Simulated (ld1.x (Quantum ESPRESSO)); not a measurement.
# Pseudopotential generation for oxygen: PAW, PBEsol

Task: generate the file, and judge it by its errors in other configurations, its logarithmic derivatives, its ghosts and its cutoff.

Method: ld1.x (Quantum ESPRESSO) 7.5, PBEsol, scalar-relativistic.

## 1. The design

The settings as typed:

```
element                 : oxygen (O, Z = 8)
type                    : PAW
frozen core             : [He]
valence charge          : 6
reference configuration : 2s1.75 2p4.25
partial waves           : 2s (bound): rcut 0.65, rcutus 0.80 bohr; 2s channel at -1.4 Ry: rcut 0.65, rcutus 0.80 bohr; 2p (bound): rcut 1.30, rcutus 1.65 bohr; 2p channel at 0.5 Ry: rcut 1.30, rcutus 1.65 bohr; 3d channel at 0.2 Ry: rcut 1.70, rcutus 2.00 bohr; 3d channel at 2.5 Ry: rcut 1.70, rcutus 2.00 bohr
local potential         : all-electron potential smoothed inside 1.75 bohr (lloc = -1)
core correction         : Bessel-smoothed model core inside 0.65 bohr
augmentation charge     : PSQ, inside the norm-conserving radii
```

## 2. Generating the potential

The input, O.in:

```
 &input
   title='O', zed=8., rel=1, dft='PBESOL', iswitch=3,
   config='[He] 2s1.75 2p4.25 3d-2',
   nld=3, rlderiv=2.20, eminld=-4.0, emaxld=5.0, deld=0.02
 /
 &inputp
   pseudotype=3, lpaw=.true., tm=.true., lloc=-1, rcloc=1.75,
   nlcc=.true., new_core_ps=.true., rcore=0.65,
   which_augfun='PSQ', rmatch_augfun_nc=.true.,
   file_pseudopw='O.UPF', file_wfcaegen='ae.wfc', file_wfcncgen='nc.wfc', file_beta='beta', file_chi='chi', file_wfcusgen='us.wfc'
 /
6
2S  1  0   1.75   0.00  0.65  0.80  0.0
2S  1  0   0.00  -1.40  0.65  0.80  0.0
2P  2  1   4.25   0.00  1.30  1.65  0.0
2P  2  1   0.00   0.50  1.30  1.65  0.0
3D  3  2  -2.00   0.20  1.70  2.00  0.0
3D  3  2  -2.00   2.50  1.70  2.00  0.0
 &test
   configts(1)='2s1.75 2p4.25'
 /
```

On the command line:

```
ld1.x < O.in > O.out
```

What the program wrote to O.out (without the banner and most projector matrices):

```text
     Program LD1 v.7.5
     --------------------------- All-electron run ----------------------------

     O
     scalar relativistic calculation

     atomic number is  8.00
     dft =PBESOL   lsd =0 sic =0 latt =0  beta=0.20 tr2=1.0E-14
     Exchange-correlation= PBESOL
                           (   1   4  10   8   0   0   0)
     mesh =1095 r(mesh) =  99.04343 a.u. xmin = -7.00 dx = 0.01250
     1 Ry =  13.60569312 eV, c = 137.03599908

     n l     nl                  e(Ry)          e(Ha)          e(eV)
     1 0     1S 1( 2.00)       -37.7011       -18.8505      -512.9491
     2 0     2S 1( 1.75)        -1.7586        -0.8793       -23.9276
     2 1     2P 1( 4.25)        -0.6676        -0.3338        -9.0831

     final scf error:  7.6E-15 reached in  21 iterations

     Etot =    -149.225283 Ry,     -74.612641 Ha,   -2030.313404 eV

     Ekin =     148.946732 Ry,      74.473366 Ha,    2026.523529 eV
     Encl =    -354.870484 Ry,    -177.435242 Ha,   -4828.258905 eV
     Eh   =      72.681960 Ry,      36.340980 Ha,     988.888444 eV
     Exc  =     -15.983491 Ry,      -7.991745 Ha,    -217.466472 eV

     normalization and overlap integrals

     s(1S/1S) =  1.000000  <r> =   0.1999  <r2> =    0.0540  r(max) =   0.1298
     s(2S/2S) =  1.000000  <r> =   1.1419  <r2> =    1.5871  r(max) =   0.8677
     s(2P/2P) =  1.000000  <r> =   1.2633  <r2> =    2.1245  r(max) =   0.8151

     ------------------------ End of All-electron run ------------------------

     --------------------- Generating PAW atomic setup --------------------

      Generating local potential from pseudized AE potential:
      Matching radius rcloc =   1.7500

      Local pseudo, rcloc= 1.769 Estimated cut-off energy=     7.90 Ry

      Computing core charge for nlcc:

       r > 0.65 : true rho core
      Core charge pseudized with two Bessel functions
      Integrated core pseudo-charge :   0.28
      Wfc-us  2S rcutus= 0.795  Estimated cut-off energy=    68.80 Ry
      Wfc-us  2S rcutus= 0.795  Estimated cut-off energy=    69.34 Ry
      Wfc-us  2P rcutus= 1.641  Estimated cut-off energy=    29.41 Ry
      Wfc-us  2P rcutus= 1.641  Estimated cut-off energy=    44.40 Ry
      Wfc-us  3D rcutus= 2.005  Estimated cut-off energy=    25.30 Ry
      Wfc-us  3D rcutus= 2.005  Estimated cut-off energy=    28.21 Ry

     Required augmentation: PSQ   radius:    2.000000

     Q pseudized with Bessel functions
     Expected ecutrho=     540.4185 due to l1=  0   l2=  2

     Estimated PAW energy =  -40.363743 Ryd

     The PAW screened D coefficients
    -0.45086    -0.41603     0.00000     0.00000     0.00000     0.00000
    -0.41603    -0.38397     0.00000     0.00000     0.00000     0.00000
     0.00000     0.00000    -1.26898    -0.78706     0.00000     0.00000
     0.00000     0.00000    -0.78706    -0.51605     0.00000     0.00000
     0.00000     0.00000     0.00000     0.00000    -0.02064    -0.03093
     0.00000     0.00000     0.00000     0.00000    -0.03093    -0.02930

     The PAW descreened D coefficients (US)
    -0.51768    -0.48211     0.00000     0.00000     0.00000     0.00000
    -0.48211    -0.44930     0.00000     0.00000     0.00000     0.00000
     0.00000     0.00000    -0.19257    -0.05966     0.00000     0.00000
     0.00000     0.00000    -0.05966    -0.02605     0.00000     0.00000
     0.00000     0.00000     0.00000     0.00000    -0.00973    -0.01015
     0.00000     0.00000     0.00000     0.00000    -0.01015     0.01110

     ------------------- End of pseudopotential generation -------------------

     [... the all-electron block is printed once more ...]


     Computing logarithmic derivative in   2.20192
     Computing logarithmic derivative in   2.20192
     Computing the partial wave expansion
     R is outside the sphere for l=    0 j= 0.00
     R is outside the sphere for l=    0 j= 0.00
     R is outside the sphere for l=    1 j= 0.00
     R is outside the sphere for l=    1 j= 0.00
     R is outside the sphere for l=    2 j= 0.00
     R is outside the sphere for l=    2 j= 0.00

     ---------------------- Testing the pseudopotential ----------------------

     O
     scalar relativistic calculation

     atomic number is  8.00   valence charge is  6.00
     dft = SLA  PW   PSX  PSC   lsd =0 sic =0 latt =0  beta=0.20 tr2=1.0E-14
     mesh =1095 r(mesh) =  99.04343 xmin = -7.00 dx = 0.01250

     n l     nl             e AE (Ry)        e PS (Ry)    De AE-PS (Ry)
     1 0     2S   1( 1.75)       -1.75865       -1.75865        0.00000
     2 1     2P   1( 4.25)       -0.66759       -0.66760        0.00000

     eps = 2.7E-15  iter =  3

     Etot =    -149.225283 Ry,     -74.612641 Ha,   -2030.313404 eV
     Etotps =   -40.363749 Ry,     -20.181874 Ha,    -549.176781 eV

     Ekin =      32.818837 Ry,      16.409418 Ha,     446.523019 eV
     Encl =     -84.468604 Ry,     -42.234302 Ha,   -1149.253910 eV
     Ehrt =      27.269508 Ry,      13.634754 Ha,     371.020562 eV
     Ecxc =     -15.983489 Ry,      -7.991745 Ha,    -217.466452 eV
     (Ecc =      -0.381660 Ry,      -0.190830 Ha,      -5.192755 eV)

     ---------------------- End of pseudopotential test ----------------------
```

Wall time 1.3 s (1 thread of Neoverse-V1, shared host). This counts the later configuration tests of the new file too.

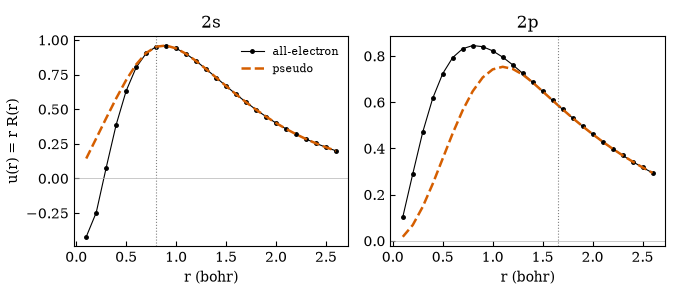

All-electron and pseudo partial waves (2s, 2p), with the matching radii dotted. The curves join 26 sampled radii.

## 3. Testing the new file in other configurations

The input, O.test.in:

```
 &input
   title='O', zed=8., rel=1, dft='PBESOL', iswitch=2,
   config='[He] 2s1.75 2p4.25 3d-2'
 /
 &test
   file_pseudo='O.UPF', nconf=8,
   configts(1)='2s1.75 2p4.25',
   configts(2)='2s2 2p4',
   configts(3)='2s2 2p3',
   configts(4)='2s2 2p2',
   configts(5)='2s1 2p5',
   configts(6)='2s2 2p1',
   configts(7)='2s2 2p3.5',
   configts(8)='2s2 2p0'
 /
```

On the command line:

```
ld1.x < O.test.in > O.test.out
```

O.test.out, the pseudopotential blocks:

```text
     ---------------------- Testing the pseudopotential ----------------------

     O
     scalar relativistic calculation

     atomic number is  8.00   valence charge is  6.00
     dft =SLA  PW   PSX  PSC   lsd =0 sic =0 latt =0  beta=0.20 tr2=1.0E-14
     mesh =1095 r(mesh) =  99.04343 xmin = -7.00 dx = 0.01250

     n l     nl             e AE (Ry)        e PS (Ry)    De AE-PS (Ry)
     1 0     2S   1( 1.75)       -1.75865       -1.75865        0.00000
     2 1     2P   1( 4.25)       -0.66759       -0.66760        0.00000

     eps = 2.7E-15  iter =  3

     Etot =    -149.225283 Ry,     -74.612641 Ha,   -2030.313404 eV
     Etotps =   -40.363749 Ry,     -20.181874 Ha,    -549.176781 eV

     Ekin =      32.818837 Ry,      16.409418 Ha,     446.523019 eV
     Encl =     -84.468604 Ry,     -42.234302 Ha,   -1149.253910 eV
     Ehrt =      27.269508 Ry,      13.634754 Ha,     371.020562 eV
     Ecxc =     -15.983489 Ry,      -7.991745 Ha,    -217.466452 eV
     (Ecc =      -0.381660 Ry,      -0.190830 Ha,      -5.192755 eV)

     ---------------------- End of pseudopotential test ----------------------

     ---------------------- Testing the pseudopotential ----------------------

     O
     [...]
     n l     nl             e AE (Ry)        e PS (Ry)    De AE-PS (Ry)
     1 0     2S   1( 2.00)       -1.74989       -1.74989       -0.00000
     2 1     2P   1( 4.00)       -0.65958       -0.65959        0.00001

     eps = 8.7E-15  iter = 12

     Etot =    -149.497955 Ry,     -74.748978 Ha,   -2034.023303 eV
     Etotps =   -40.636420 Ry,     -20.318210 Ha,    -552.886663 eV
     dEtot_ae =      -0.272673 Ry
     dEtot_ps =      -0.272671 Ry,   Delta E=      -0.000001 Ry

     [...]
     ---------------------- End of pseudopotential test ----------------------

     ---------------------- Testing the pseudopotential ----------------------

     O
     [...]
     n l     nl             e AE (Ry)        e PS (Ry)    De AE-PS (Ry)
     1 0     2S   1( 2.00)       -2.90197       -2.90207        0.00010
     2 1     2P   1( 3.00)       -1.79058       -1.79070        0.00012

     eps = 8.0E-16  iter =  9

     Etot =    -148.295550 Ry,     -74.147775 Ha,   -2017.663744 eV
     Etotps =   -39.433925 Ry,     -19.716962 Ha,    -536.525879 eV
     dEtot_ae =       0.929733 Ry
     dEtot_ps =       0.929824 Ry,   Delta E=      -0.000091 Ry

     [...]
     ---------------------- End of pseudopotential test ----------------------

     ---------------------- Testing the pseudopotential ----------------------

     O
     [...]
     n l     nl             e AE (Ry)        e PS (Ry)    De AE-PS (Ry)
     1 0     2S   1( 2.00)       -4.27257       -4.27363        0.00105
     2 1     2P   1( 2.00)       -3.16857       -3.16942        0.00085

     eps = 1.0E-15  iter =  9

     Etot =    -145.834981 Ry,     -72.917491 Ha,   -1984.186004 eV
     Etotps =   -36.972835 Ry,     -18.486417 Ha,    -503.041046 eV
     dEtot_ae =       3.390301 Ry
     dEtot_ps =       3.390914 Ry,   Delta E=      -0.000613 Ry

     [...]
     ---------------------- End of pseudopotential test ----------------------

     ---------------------- Testing the pseudopotential ----------------------

     O
     [...]
     n l     nl             e AE (Ry)        e PS (Ry)    De AE-PS (Ry)
     1 0     2S   1( 1.00)       -1.78405       -1.78408        0.00003
     2 1     2P   1( 5.00)       -0.69081       -0.69081       -0.00001

     eps = 7.4E-15  iter =  8

     Etot =    -148.406165 Ry,     -74.203082 Ha,   -2019.168736 eV
     Etotps =   -39.544613 Ry,     -19.772307 Ha,    -538.031875 eV
     dEtot_ae =       0.819118 Ry
     dEtot_ps =       0.819135 Ry,   Delta E=      -0.000017 Ry

     [...]
     ---------------------- End of pseudopotential test ----------------------

     ---------------------- Testing the pseudopotential ----------------------

     O
     [...]
     n l     nl             e AE (Ry)        e PS (Ry)    De AE-PS (Ry)
     1 0     2S   1( 2.00)       -5.82339       -5.82615        0.00275
     2 1     2P   1( 1.00)       -4.75965       -4.76095        0.00130

     eps = 2.9E-15  iter =  9

     Etot =    -141.887600 Ry,     -70.943800 Ha,   -1930.479141 eV
     Etotps =   -33.024112 Ry,     -16.512056 Ha,    -449.315929 eV
     dEtot_ae =       7.337683 Ry
     dEtot_ps =       7.339637 Ry,   Delta E=      -0.001954 Ry

     [...]
     ---------------------- End of pseudopotential test ----------------------

     ---------------------- Testing the pseudopotential ----------------------

     O
     [...]
     n l     nl             e AE (Ry)        e PS (Ry)    De AE-PS (Ry)
     1 0     2S   1( 2.00)       -2.29511       -2.29510       -0.00001
     2 1     2P   1( 3.50)       -1.19118       -1.19120        0.00001

     eps = 9.8E-15  iter =  7

     Etot =    -149.038299 Ry,     -74.519149 Ha,   -2027.769359 eV
     Etotps =   -40.176735 Ry,     -20.088367 Ha,    -546.632325 eV
     dEtot_ae =       0.186984 Ry
     dEtot_ps =       0.187014 Ry,   Delta E=      -0.000030 Ry

     [...]
     ---------------------- End of pseudopotential test ----------------------

     ---------------------- Testing the pseudopotential ----------------------

     O
     [...]
     n l     nl             e AE (Ry)        e PS (Ry)    De AE-PS (Ry)
     1 0     2S   1( 2.00)       -7.52500       -7.52708        0.00208
     2 1     2P   1( 0.00)       -6.53515       -6.53109       -0.00406

     eps = 5.3E-15  iter = 13

     Etot =    -136.254310 Ry,     -68.127155 Ha,   -1853.834330 eV
     Etotps =   -27.391111 Ry,     -13.695555 Ha,    -372.675049 eV
     dEtot_ae =      12.970973 Ry
     dEtot_ps =      12.972638 Ry,   Delta E=      -0.001665 Ry

     [...]
     ---------------------- End of pseudopotential test ----------------------
```

Energies count from the reference configuration 2s1.75 2p4.25; the error is all-electron less pseudo.

```csv
valence configuration,charge,ΔE all-electron (eV),error AE − PS (meV)
2s2 2p4,0,-3.710,0.0
2s2 2p3,+1,12.650,-1.2
2s2 2p2,+2,46.127,-8.3
2s1 2p5,0,11.145,-0.2
2s2 2p1,+3,99.834,-27
2s2 2p3.5,+0.5,2.544,-0.4
2s2 2p0,+4,176.479,-23
```

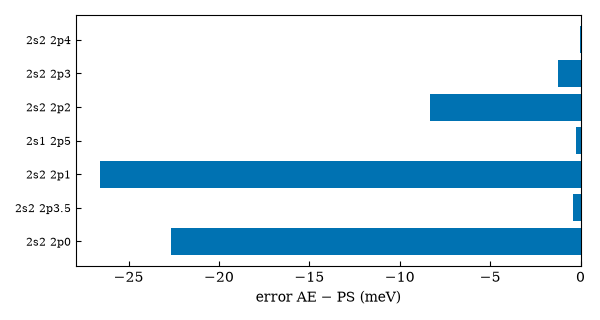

Error of the potential in each test configuration.

## 4. Does it scatter like the atom?

Taken from the files of the generation run. The phase is arctan(r·u′/u) with u = r·R, unwrapped, with energies in Ry. A pole is an energy at which the radial function vanishes at the test radius. The pseudo phase is shifted by a multiple of π to meet the all-electron one at the reference energy. Levels narrower than the energy grid can be missing from the poles. Left out: s, where the overlap operator is not positive , so their phases aren't trusted. The last column is the largest difference on the grid between −1 and +1 Ry.

| channel | radius (bohr) | reference (Ry) | poles AE | poles PS | window around the reference with phases within 0.05 rad (Ry) | largest difference near zero (rad) |
| --- | --- | --- | --- | --- | --- | --- |
| p | 2.20 | -0.67 | -0.29 | -0.29 | the whole range | 0.000 |
| d | 2.20 | 0.20 | 4.54 | 4.54 | the whole range | 0.000 |

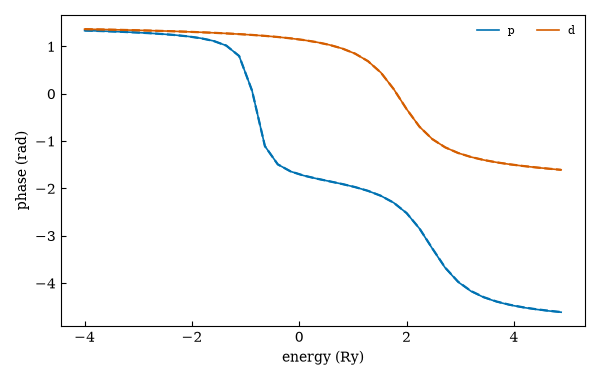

All-electron (solid) and pseudo (dashed) phases against energy.

## 5. Plane-wave convergence, by spherical Bessel functions

A separate test, outside the generator: the pseudo-atom's Hamiltonian at the reference potential is diagonalised in spherical Bessel functions j_l(qr) that vanish at 20 bohr, with q² up to the cutoff.

No cutoffs are read. The overlap operator is not positive in s (lowest eigenvalue -1.522), so the test is not defined there. The ghost test is not conclusive.

## 6. Outcome

| quantity | value |
| --- | --- |
| cutoffs | not determined |
| bound ghosts | not determined |
| largest test error (AE − PS) | -27 meV, for 2s2 2p1 |
| largest phase difference near zero energy, channels read | 0.000 rad |
| lowest eigenvalue of the overlap (Bessel basis) | -1.522 (s) |
| density cutoff estimated by the generator | 540 Ry |

**Reading.** The overlap operator is not positive definite in s, so a plane-wave run would break down once the basis is large enough. The worst unpolarised test, 2s2 2p1, is off by 27 meV on 99.8 eV; by total energies transferability rates as fair. That test lies far up in energy; among those under 40 eV, nearer to bonding, the largest error is 1.2 meV. No cutoffs are read. Ghosts could not be judged. Near zero energy the phases of the channels with partial waves that could be evaluated agree within 0.001 rad. These are tests on the free atom; a crystal test is still owed.
